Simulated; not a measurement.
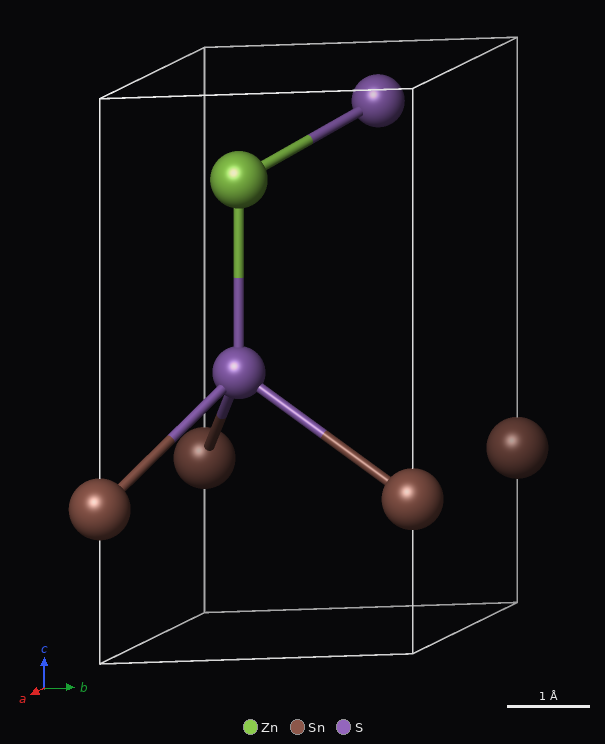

View slightly off an axis, drawn as a ball-and-stick model. The box is the conventional unit cell; atoms on or close to its faces, edges and corners are drawn wherever they repeat. Cell: a = 3.93 Å, b = 3.93 Å, c = 7.08 Å, α = 90.00°, β = 90.00°, γ = 120.00°.

The cell started as a structure type filled with these elements by a generator (whether the compound takes this form wasn't checked). Earlier steps of the study, as a rule a relaxation of our own, may have changed the cell and positions, so they can lie some per cent off the listed ones. A calculation with the program used it as input.

### Notes on the structure:

Its composition is ZnSnS$_{2}$. The structure has P3m1 (No. 156) symmetry and a primitive hexagonal lattice. The cell has 4 atoms, namely 1 Zn, 1 Sn, 2 S. Each Zn atom is coordinated by four S in a tetrahedral arrangement at about 2.4 Å. The Sn atoms are each bonded to three S in a trigonal pyramidal arrangement at about 2.7 Å. S takes two kinds of site: 1c with three Sn and one Zn (about 2.7 Å to Sn, 2.4 Å to Zn); 1b with three Zn in a trigonal pyramidal arrangement at about 2.4 Å. The bonds build ZnSnS2 layers parallel to (001).

Electronic-structure method: DFT PBE, scalar-relativistic, plane waves, PAW. Parameters: a kinetic-energy cutoff of 420 eV, Brillouin-zone sampling on a 12×12×4 mesh, Gaussian smearing of 0.02 eV, no spin polarisation.

### How large a gap does the method give, if there is one?

A semiconductor at this level, with a gap of 1.06 eV, direct.

### List the Bader charges.

Zn +0.87 e; Sn +0.99 e; S -0.93 e.

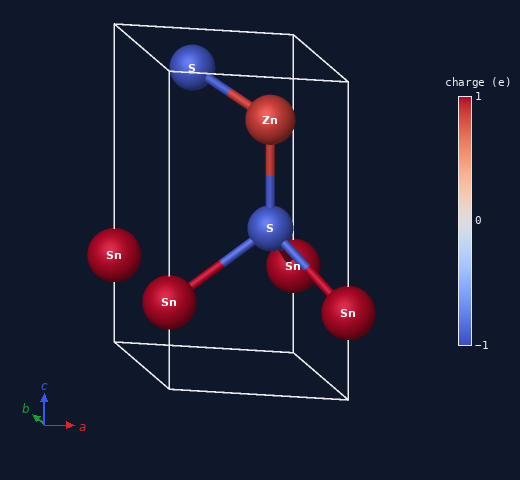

The atoms coloured by those charges. The run's cell of 4 atoms is drawn.

### Is the structure in equilibrium?

Yes. The largest force is 0.01 eV/Å. The pressure is 0.0 GPa, close to zero.

Cost: the PBE single point behind this (4 atoms in its input) took 3.3 min (wall time) on one thread of Intel Xeon at 2.5 GHz (Skylake/Cascade Lake), with a peak memory of 0.61 GiB. Command: `dft run input.yaml --threads 1 --pin off --max-ram 2560MiB --backend cpu --events-out ev --progress --plain --runs-dir out`. The host was shared with other jobs. The program was a development build.
